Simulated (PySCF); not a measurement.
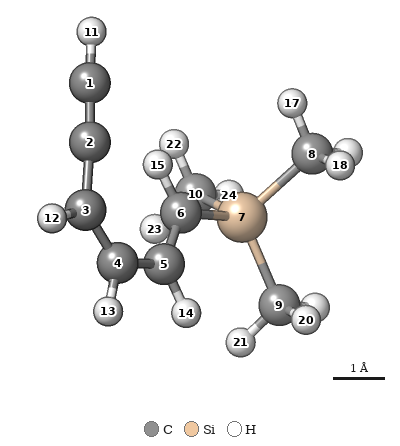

The input geometry (ball-and-stick view, seen at a tilt; atoms are numbered from 1 in the order of the input). Bond lengths as drawn: C–C 1.20 to 1.44 Å, C–H 1.05 to 1.09 Å and C–Si 1.89 to 1.91 Å.

# NMR shielding calculation, with input and output: C9H14Si

The run: NMR shielding calculation of C9H14Si. Method and program: GIAO PBE0/pcSseg-1 NMR shielding, non-relativistic, gas phase (PySCF 2.14.0).

The geometry comes from this level: GFN2-xTB. Figures and captions count atoms from 1; the log counts them from 0 in places.

### Input
```
{"job": {"xc": "PBE0", "basis": "pcSseg-1", "kind": "nmr", "pop": false}, "charge": 0, "multiplicity": 1}
C      3.200597     0.288499     2.332273
C      3.297554     0.327430     1.133114
C      3.554988     0.391747    -0.245834
C      2.660560     0.349991    -1.250113
C      1.224321     0.219351    -1.177107
C      0.485347     0.011707    -0.079941
Si    -1.394414    -0.152711    -0.043160
C     -2.094313     1.186313     1.124834
C     -2.141522     0.063646    -1.784724
C     -1.844004    -1.880281     0.636231
H      3.058702     0.246867     3.370874
H      4.607598     0.494585    -0.487071
H      3.057957     0.429989    -2.255244
H      0.723885     0.295015    -2.135007
H      1.006761    -0.071202     0.864475
H     -3.173984     1.110341     1.212379
H     -1.677453     1.090675     2.122728
H     -1.862269     2.185259     0.768096
H     -3.224055    -0.019728    -1.762725
H     -1.898337     1.036832    -2.200250
H     -1.771085    -0.691548    -2.471258
H     -1.435978    -2.027054     1.631589
H     -1.452647    -2.670625     0.002801
H     -2.919945    -2.012247     0.700597
```

The first line tells a small driver script what to run in PySCF; the rest is the geometry in Å.

Command:
```bash
OMP_NUM_THREADS=1 python <driver script> task.json out
```

### The program's output
```
coarse grid: 20080 points
cycle   1  E = -640.0322914470  dE =  1.004e+00  |g| = 6.225e-01  |ddm| = 4.561e+00
cycle   2  E = -640.0238981791  dE =  8.393e-03  |g| = 6.469e-01  |ddm| = 1.224e+00
cycle   3  E = -640.1321745661  dE = -1.083e-01  |g| = 9.035e-02  |ddm| = 6.517e-01
cycle   4  E = -640.1340107026  dE = -1.836e-03  |g| = 4.316e-02  |ddm| = 1.254e-01
cycle   5  E = -640.1344930421  dE = -4.823e-04  |g| = 1.108e-02  |ddm| = 4.397e-02
cycle   6  E = -640.1345185123  dE = -2.547e-05  |g| = 4.281e-03  |ddm| = 1.136e-02
cycle   7  E = -640.1345228015  dE = -4.289e-06  |g| = 1.572e-03  |ddm| = 3.952e-03
final grid: 188008 points
cycle   8  E = -640.1952659792  dE = -4.601e-05  |g| = 9.517e-03  |ddm| = 5.150e-02
cycle   9  E = -640.1952580875  dE =  7.892e-06  |g| = 1.114e-02  |ddm| = 1.671e-02
cycle  10  E = -640.1952871432  dE = -2.906e-05  |g| = 2.952e-03  |ddm| = 9.171e-03
cycle  11  E = -640.1952893878  dE = -2.245e-06  |g| = 3.621e-04  |ddm| = 2.269e-03
cycle  12  E = -640.1952894167  dE = -2.893e-08  |g| = 1.059e-04  |ddm| = 3.683e-04
cycle  13  E = -640.1952894192  dE = -2.496e-09  |g| = 4.478e-05  |ddm| = 1.411e-04
cycle  14  E = -640.1952894196  dE = -4.545e-10  |g| = 1.692e-05  |ddm| = 5.360e-05
```

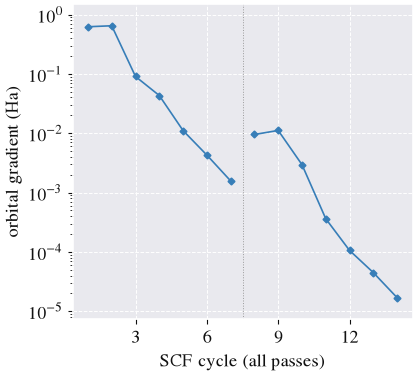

Convergence of the self-consistent field: orbital gradient against the SCF cycle. The dotted line marks the change from a coarse to the final integration grid. The first 7 cycles use a coarse grid, the final grid takes over at cycle 8, and the field converges after 14 cycles in all.

```
converged SCF energy = -640.1952894196

GIAO shielding tensors (ppm)
atom      isotropic    diamagn.    paramagn.     s11        s22        s33       span
  0 C       86.176     261.593    -175.417     36.512     47.887    174.127    137.615
  1 C       97.826     255.765    -157.939     -0.642      0.378    293.742    294.384
  2 C       72.928     254.640    -181.712    -24.717     82.057    161.444    186.161
  3 C       42.151     254.517    -212.366    -84.729     50.402    160.780    245.510
  4 C       42.247     258.476    -216.229    -77.130     50.256    153.615    230.745
  5 C       38.408     266.958    -228.550    -70.196     12.099    173.321    243.516
  6 Si     355.331     883.178    -527.847    347.756    350.074    368.163     20.407
  7 C      186.652     255.422     -68.770    183.281    184.427    192.248      8.967
  8 C      190.771     255.755     -64.984    186.335    192.186    193.791      7.455
  9 C      186.601     255.211     -68.610    183.176    184.353    192.273      9.098
 10 H       28.257      34.983      -6.727     24.631     26.027     34.112      9.481
 11 H       25.862      25.365       0.497     21.878     27.382     28.326      6.447
 12 H       25.281      29.292      -4.011     23.244     23.957     28.644      5.400
 13 H       25.183      36.007     -10.824     21.657     23.323     30.568      8.911
 14 H       23.123      38.528     -15.404     18.580     20.072     30.718     12.138
 15 H       31.646      30.460       1.187     27.332     28.920     38.687     11.354
 16 H       31.545      33.501      -1.956     27.239     29.080     38.317     11.078
 17 H       31.605      32.888      -1.283     27.574     29.056     38.185     10.611
 18 H       31.619      30.174       1.445     27.224     29.060     38.573     11.349
 19 H       31.591      32.961      -1.370     27.535     28.810     38.427     10.892
 20 H       31.580      32.836      -1.256     27.517     28.777     38.448     10.931
 21 H       31.544      33.238      -1.694     27.181     29.135     38.318     11.137
 22 H       31.630      32.624      -0.994     27.503     29.122     38.265     10.762
 23 H       31.647      30.323       1.324     27.361     28.905     38.675     11.314
```

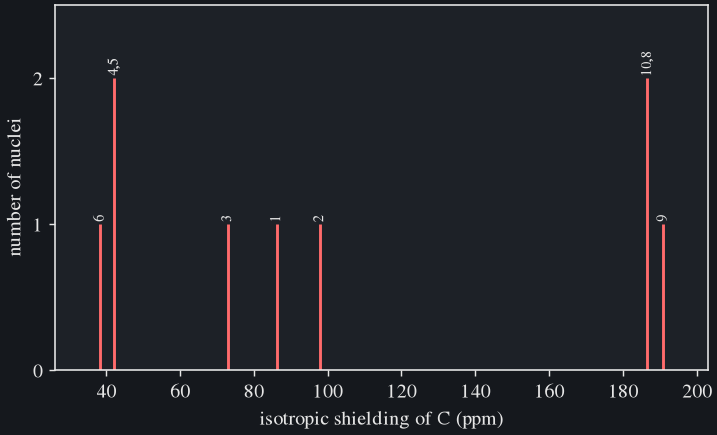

Isotropic shieldings of the carbon nuclei in this fixed geometry, labelled by atom number; shielding grows to the right, so chemical shift grows to the left. The least shielded is C6 (38.4 ppm), the most shielded C9 (190.8 ppm).

### Results in brief

| quantity | value |
| --- | --- |
| outcome | converged |
| total energy | −640.195289 hartree |
| HOMO | −6.52 eV |
| LUMO | −1.76 eV |
| dipole moment | 0.39 D |
| isotropic shielding, C | 38.4 to 190.8 ppm |
| isotropic shielding, Si | 355.3 ppm |
| isotropic shielding, H | 23.1 to 31.6 ppm |
| hardware | 1 CPU thread, shared host |
| wall time | 49 s |
| peak memory | 1.2 GiB |

Hardware used: one thread of Intel Xeon Platinum 8581C. The machine was shared with other jobs.
